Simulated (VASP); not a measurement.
# Run report: ErRu₂Si₂, density-of-states run (part 1 of 2)

- system: ErRu₂Si₂ (5 atoms in the cell)
- method: Kohn-Sham DFT of a periodic cell, PBE, VASP PAW PBE potentials, recommended, no spin polarisation (VASP 6.6.1)

The structure was built on a prototype by a generator; it need not be a known phase. The run did not end well.

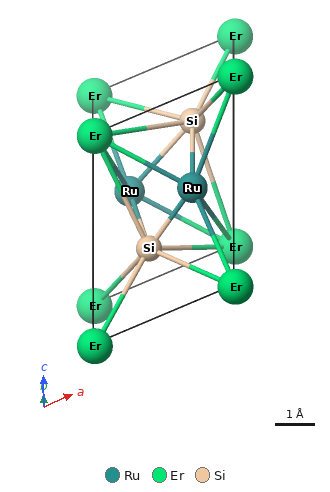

*The structure (ball-and-stick view of the cell of the calculation, seen at an oblique angle).*

INCAR
```
SYSTEM = ErSi2Ru2
ALGO = Fast
EDIFF = 1E-7
ENCUT = 520
GGA = PE
ISIF = 2
ISMEAR = -1
LASPH = .True.
LCHARG = .True.
LMAXMIX = 6
LREAL = .False.
LWAVE = .False.
NBANDS = 37
NELM = 100
PREC = Accurate
SIGMA = 0.1
```

KPOINTS
```
Automatic mesh
0
Gamma
  5 5 4
  0.5 0 0.5
```

POSCAR
```
ErSi2Ru2
1.0
   -0.0376090000      3.9582050000     -0.0341380000
    3.9818540000     -0.0376090000      0.0127840000
    1.9573990000      1.9996130000     -4.6610380000
Ru Er Si
2 1 2
Direct
    0.7065330000      0.2111590000      0.5047820000
    0.2607130000      0.7307740000      0.5145590000
    0.0120500000      0.9915040000      0.9890030000
    0.3979000000      0.3380730000      0.2788970000
    0.7074040000      0.6445370000      0.7392440000
```

Command:
```bash
cat potpaw_PBE.64/Ru_pv/POTCAR potpaw_PBE.64/Er/POTCAR potpaw_PBE.64/Si/POTCAR > POTCAR
mpirun -np 1 vasp_std > vasp.out
```

OSZICAR
```
N       E                     dE             d eps       ncg     rms          rms(c)
DAV:   1     0.546867177483E+03    0.54687E+03   -0.27746E+04  6134   0.803E+03
DAV:   2     0.391509732128E+02   -0.50772E+03   -0.48788E+03  5743   0.109E+03
DAV:   3    -0.282688743507E+02   -0.67420E+02   -0.63263E+02  5358   0.219E+02
DAV:   4    -0.356243291570E+02   -0.73555E+01   -0.70087E+01  6630   0.630E+01
DAV:   5    -0.369219704786E+02   -0.12976E+01   -0.12694E+01  7275   0.210E+01    0.524E+01
RMM:   6    -0.807496134064E+02   -0.43828E+02   -0.76829E+01  6209   0.155E+02    0.386E+02
RMM:   7    -0.835391204916E+02   -0.27895E+01   -0.29979E+01  6719   0.385E+01    0.362E+02
RMM:   8    -0.899389690540E+02   -0.63998E+01   -0.72408E+00  6407   0.229E+01    0.353E+02
RMM:   9    -0.887781919370E+02    0.11608E+01   -0.22970E+00  6984   0.129E+01    0.358E+02
RMM:  10    -0.105359386691E+03   -0.16581E+02   -0.12309E+01  7076   0.149E+01    0.412E+02
[... 80 further cycles ...]
RMM:  91    -0.349328612420E+02    0.17193E+00   -0.13719E-02  7400   0.200E+00    0.152E+01
RMM:  92    -0.349838604892E+02   -0.50999E-01    0.24396E-04  7400   0.160E+00    0.142E+01
RMM:  93    -0.350710336042E+02   -0.87173E-01   -0.11130E-02  7226   0.181E+00    0.126E+01
RMM:  94    -0.350418120809E+02    0.29222E-01   -0.42883E-03  7368   0.164E+00    0.123E+01
RMM:  95    -0.349159416275E+02    0.12587E+00   -0.14746E-02  7400   0.240E+00    0.246E+01
RMM:  96    -0.347457387131E+02    0.17020E+00   -0.16198E-02  7398   0.173E+00    0.326E+01
RMM:  97    -0.345561003891E+02    0.18964E+00   -0.10625E-02  7399   0.178E+00    0.321E+01
RMM:  98    -0.344704590716E+02    0.85641E-01   -0.18443E-02  7341   0.138E+00    0.314E+01
RMM:  99    -0.343718920786E+02    0.98567E-01   -0.82807E-03  7340   0.147E+00    0.320E+01
RMM: 100    -0.342117823231E+02    0.16011E+00   -0.48606E-02  7333   0.227E+00
   1 F= -.34211782E+02 E0= -.33948614E+02  d E =-.526337E+00
```

Parts of OUTCAR
```
SYSTEM = ErSi2Ru2
   EDIFF = 1E-7
   ENCUT = 520
   GGA = PE
   ISIF = 2
   ISMEAR = -1
   LASPH = .True.
   LREAL = .False.
   NELM = 100
   PREC = Accurate

 ion  position               nearest neighbor table
   1  0.707  0.211  0.505-   4 1.99   5 2.16   5 2.48   4 2.50   2 2.55   2 2.75   3 2.86   2 2.94
                             2 3.01   3 3.06   3 3.15   3 3.19
   2  0.261  0.731  0.515-   5 2.02   4 2.24   4 2.31   5 2.46   1 2.55   1 2.75   1 2.94   3 2.96
                             3 2.99   1 3.01   3 3.09   3 3.20
   3  0.012  0.992  0.989-   5 2.77   1 2.86   2 2.96   5 2.98   2 2.99   4 3.02   4 3.03   1 3.06
                             2 3.09   1 3.15   4 3.16   5 3.17   1 3.19   2 3.20   4 3.26   5 3.26
   4  0.398  0.338  0.279-   1 1.99   2 2.24   2 2.31   1 2.50   5 2.52   3 3.02   3 3.03   3 3.16
                             3 3.26   3 3.30
   5  0.707  0.645  0.739-   2 2.02   1 2.16   2 2.46   1 2.48   4 2.52   3 2.77   3 2.98   3 3.17
                             3 3.26

  LATTYP: Found a triclinic cell.
 ALAT       =     7.7929744734
 B/A-ratio  =     1.1325762375
 C/A-ratio  =     1.1935238613
 COS(alpha) =     0.0018470149
 COS(beta)  =     0.5961584487
 COS(gamma) =     0.7957530396

  Lattice vectors:

 A1 = (  -5.9392530000,  -1.9620040000,   4.6482540000)
 A2 = (  -7.9260990000,  -3.8829870000,   0.0085700000)
 A3 = (   0.0294470000,  -0.0786300000,   9.3007220000)

Analysis of symmetry for initial positions (statically):
=====================================================================
 Subroutine PRICEL returns:
 Original cell was already a primitive cell.

 Routine SETGRP: Setting up the symmetry group for a
 triclinic supercell.

 Subroutine GETGRP returns: Found  1 space group operations
 (whereof  1 operations were pure point group operations)
 out of a pool of  2 trial point group operations.

The static configuration has the point symmetry C_1 .

Analysis of symmetry for dynamics (positions and initial velocities):
=====================================================================
 Subroutine PRICEL returns:
 Original cell was already a primitive cell.

 Routine SETGRP: Setting up the symmetry group for a
 triclinic supercell.

 Subroutine GETGRP returns: Found  1 space group operations
 (whereof  1 operations were pure point group operations)
 out of a pool of  2 trial point group operations.

The dynamic configuration has the point symmetry C_1 .

 Subroutine INISYM returns: Found  1 space group operations
 (whereof  1 operations are pure point group operations),
 and found     1 'primitive' translations

----------------------------------------------------------------------------------------

                                     Primitive cell

  volume of cell :      73.2817

  direct lattice vectors                    reciprocal lattice vectors
    -0.037609000  3.958205000 -0.034138000     0.002043265  0.253604926  0.109656088
     3.981854000 -0.037609000  0.012784000     0.250827764  0.003303945  0.106752321
     1.957399000  1.999613000 -4.661038000     0.000672989 -0.001848371 -0.215054826

  length of vectors
     3.958530872  3.982052127  5.436463762     0.276304345  0.272619775  0.215063822

  position of ions in fractional coordinates (direct lattice)
     0.706533000  0.211159000  0.504782000
     0.260713000  0.730774000  0.514559000
     0.012050000  0.991504000  0.989003000
     0.397900000  0.338073000  0.278897000
     0.707404000  0.644537000  0.739244000

  ion indices of the primitive-cell ions
   primitive index   ion index
                 1           1
                 2           2
                 3           3
                 4           4
                 5           5

----------------------------------------------------------------------------------------

 KPOINTS: Automatic mesh

Automatic generation of k-mesh.
 Grid dimensions read from file:
 generate k-points for:    5    5    4

 Generating k-lattice:

  Cartesian coordinates                     Fractional coordinates (reciprocal lattice)
     0.000408653  0.050720985  0.021931218     0.200000000  0.000000000 -0.000000000
     0.050165553  0.000660789  0.021350464    -0.000000000  0.200000000 -0.000000000
     0.000168247 -0.000462093 -0.053763707     0.000000000  0.000000000  0.250000000

  Length of vectors
     0.055260869  0.054523955  0.053765956

  Shift w.r.t. Gamma in fractional coordinates (k-lattice)
     0.500000000  0.000000000  0.500000000

 Subroutine IBZKPT returns following result:
 ===========================================

 Found     50 irreducible k-points:

 Following reciprocal coordinates:
            Coordinates               Weight
  0.100000  0.000000  0.125000      2.000000
  0.300000  0.000000  0.125000      2.000000
  0.500000  0.000000  0.125000      2.000000
 -0.300000 -0.000000  0.125000      2.000000
 -0.100000 -0.000000  0.125000      2.000000
  0.100000  0.200000  0.125000      2.000000
  0.300000  0.200000  0.125000      2.000000
  0.500000  0.200000  0.125000      2.000000
 -0.300000  0.200000  0.125000      2.000000
 -0.100000  0.200000  0.125000      2.000000
  0.100000  0.400000  0.125000      2.000000
  0.300000  0.400000  0.125000      2.000000
  0.500000  0.400000  0.125000      2.000000
 -0.300000  0.400000  0.125000      2.000000
 -0.100000  0.400000  0.125000      2.000000
  0.100000 -0.400000  0.125000      2.000000
  0.300000 -0.400000  0.125000      2.000000
  0.500000 -0.400000  0.125000      2.000000
 -0.300000 -0.400000  0.125000      2.000000
 -0.100000 -0.400000  0.125000      2.000000
  0.100000 -0.200000  0.125000      2.000000
  0.300000 -0.200000  0.125000      2.000000
  0.500000 -0.200000  0.125000      2.000000
 -0.300000 -0.200000  0.125000      2.000000
 [... further k-points ...]
   k-points           NKPTS =     50   k-points in BZ     NKDIM =     50   number of bands    NBANDS=     37
   number of dos      NEDOS =    301   number of ions     NIONS =      5
   total plane-waves  NPLWV =  36000
   dimension x,y,z NGX =    30 NGY =   30 NGZ =   40
   dimension x,y,z NGXF=    60 NGYF=   60 NGZF=   80
   ions per type =               2   1   2
   NGX,Y,Z   is equivalent  to a cutoff of  12.60, 12.52, 12.23 a.u.
   NGXF,Y,Z  is equivalent  to a cutoff of  25.20, 25.05, 24.46 a.u.
 SYSTEM =  ErSi2Ru2
   PREC   = accura    normal or accurate (medium, high low for compatibility)
   ISTART =      0    job   : 0-new  1-cont  2-samecut
   ICHARG =      2    charge: 1-file 2-atom 10-const
   ISPIN  =      1    spin polarized calculation?
   LNONCOLLINEAR =      F non collinear calculations
   LSORBIT =      F    spin-orbit coupling
   LASPH  =      T    aspherical Exc in radial PAW
   ENCUT  =  520.0 eV  38.22 Ry    6.18 a.u.   7.36  7.40 10.11*2*pi/ulx,y,z
   NELM   =    100;   NELMIN=  2; NELMDL= -5     # of ELM steps
   EDIFF  = 0.1E-06   stopping-criterion for ELM
   LREAL  =      F    real-space projection
   EDIFFG = 0.1E-05   stopping-criterion for IOM
   NSW    =      0    number of steps for IOM
   IBRION =     -1    ionic relax: 0-MD 1-quasi-New 2-CG
   NFREE  =      0    steps in history (QN), initial steepest desc. (CG)
   ISIF   =      2    stress and relaxation
   ISYM   =      2    0-nonsym 1-usesym 2-fastsym
   POTIM  = 0.5000    time-step for ionic-motion
   TEBEG  =    0.0;   TEEND  =   0.0 temperature during run
   PSTRESS=    0.0 pullay stress
   NELECT =      58.0000    total number of electrons
   NUPDOWN=      -1.0000    fix difference up-down
   EMIN   =  10.00;   EMAX   =-10.00  energy-range for DOS
   EFERMI =   0.00;   METHOD = LEGACY
   ISMEAR =    -1;   SIGMA  =   0.10  broadening in eV -4-tet -1-fermi 0-gaus
   EFERMI_NEDOS =   21; number of points for ismear=-14 and -15
   IALGO  =     68    algorithm
   IMIX   =      4    mixing-type and parameters
     AMIX     =   0.40;   BMIX     =  1.00
     AMIX_MAG =   1.60;   BMIX_MAG =  1.00
  volume/ion in A,a.u.               =      14.66        98.91
  Fermi-wavevector in a.u.,A,eV,Ry     =   1.514325  2.861659 31.200600  2.293179
  Thomas-Fermi vector in A             =   2.623997
   LORBIT       =      0    0 simple, 1 ext, 2 COOP (PROOUT), +10 PAW based schemes
   GGA     = PE    functional components
   LHFCALC =     F    Hartree Fock is set to
   AEXX    =    0.0000 exact exchange contribution
   IVDW    =     0    specifies the selected vdW correction
   LEPSILON=     F    determine dielectric tensor
   LRPA    =     F    only Hartree local field effects (RPA)
 non-spin polarized calculation
 RMM-DIIS sequential band-by-band and
  energy-cutoff  :      520.00
  volume of cell :       73.28
 maximum number of plane-waves:      1988
 NGX is ok and might be reduce to    30
   NGX = 15   NGY = 15   NGZ = 21

 number of electron      58.0000002 magnetization

 Free energy of the ion-electron system (eV)
  ---------------------------------------------------
  ext. energy  EPLUGINS =         0.00000000
  ---------------------------------------------------
  free energy    TOTEN  =       -34.21178232 eV

  energy without entropy =      -33.68544576  energy(sigma->0) =      -33.94861404

 E-fermi :   9.4640     XC(G=0): -12.5628     alpha+bet :-17.7045

 val. band max:        9.4536648185   @ k =   0.3000  -0.2000   0.1250
 cond. band min:       9.4663885590   @ k =   0.1000   0.2000   0.1250
 fundamental gap:      0.0127237405
 Fermi energy:         9.4639707898
```

Time and hardware: the VASP run behind this (5 atoms in its input) lasted 23 min of wall time on one MPI rank of Intel Xeon Platinum 8259CL (Skylake/Cascade Lake). The host was shared with other jobs, which can slow a run.
